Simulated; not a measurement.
# Relaxation around B on the N site in BN

B on the N site in BN, a crystal with space group P6₃mc: charge state −2, in a supercell of 128 atoms. The atoms were relaxed with PBEsol.

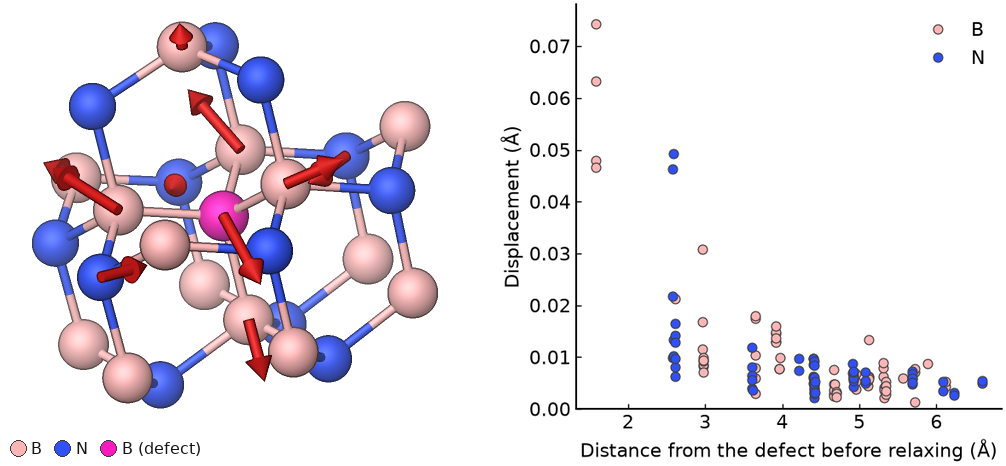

Left: the surroundings of the defect before relaxing, with arrows 20 times as long as the displacements. Right: how far each other atom moves.

The nearest neighbours of the B atom are four B. Their distance from it grows from 1.58 to 1.62 Å on average. They don't all do so alike: afterwards they lie between 1.59 and 1.67 Å away. The largest displacement of another atom is 0.07 Å; beyond 4.9 Å, half the shortest distance between a defect and its periodic image, no atom moves by more than 0.02 Å.

Measured cost: 9.9 min on 4 threads of Arm Neoverse V1, shared host (relaxation of atoms, from a saved state, PBEsol, spin-polarised, B65N63, 128 atoms, charge -2, k-mesh 1×1×1, cutoff 420 eV). The earlier runs whose files it reads are not counted.
